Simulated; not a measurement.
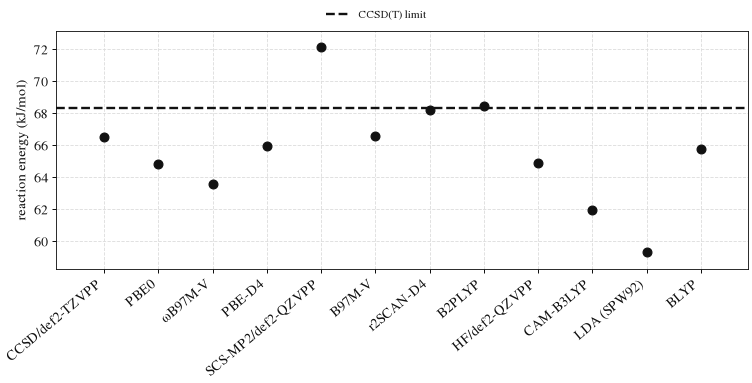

Electronic reaction energy of CH₃BBrN (BrB1CN1) + CH₄ (C) → C₂H₆BN (CB1CN1) + HBr (Br) (SMILES in brackets) at several levels (functionals in def2-TZVPP unless a basis is named), isolated molecules at PBE0-D4 triple-zeta geometries, minima by their frequencies, no zero-point or thermal terms. The line is frozen-core CCSD(T) at the basis limit (MP2 extrapolated from triple and quadruple zeta, plus CCSD(T) less MP2 in a smaller set). B2PLYP holds a correlation term that converges slowly with the basis, so part of the distance to the limit is basis error. No dispersion term is added to PBE0, B2PLYP, CAM-B3LYP and BLYP. The distance of CCSD/def2-TZVPP and SCS-MP2/def2-QZVPP to the limit includes basis error.

Question: What range do the values span, the line included?

Answer: From 59.3 kJ/mol (LDA (SPW92)) to 72.1 kJ/mol (SCS-MP2/def2-QZVPP).

Question: Give the values.

Answer:
```csv
level,kJ/mol,less CCSD(T) limit
CCSD/def2-TZVPP,66.5,−1.8
PBE0,64.8,−3.5
ωB97M-V,63.6,−4.8
PBE-D4,66.0,−2.4
SCS-MP2/def2-QZVPP,72.1,3.8
B97M-V,66.6,−1.8
r2SCAN-D4,68.2,−0.1
B2PLYP,68.4,0.1
HF/def2-QZVPP,64.9,−3.4
CAM-B3LYP,61.9,−6.4
LDA (SPW92),59.3,−9.0
BLYP,65.7,−2.6
CCSD(T) limit,68.3,0.0
```

Known limits of this run: no scalar relativity up to krypton; outer-core shells are correlated without core-valence functions, which makes the correlated values less sure.
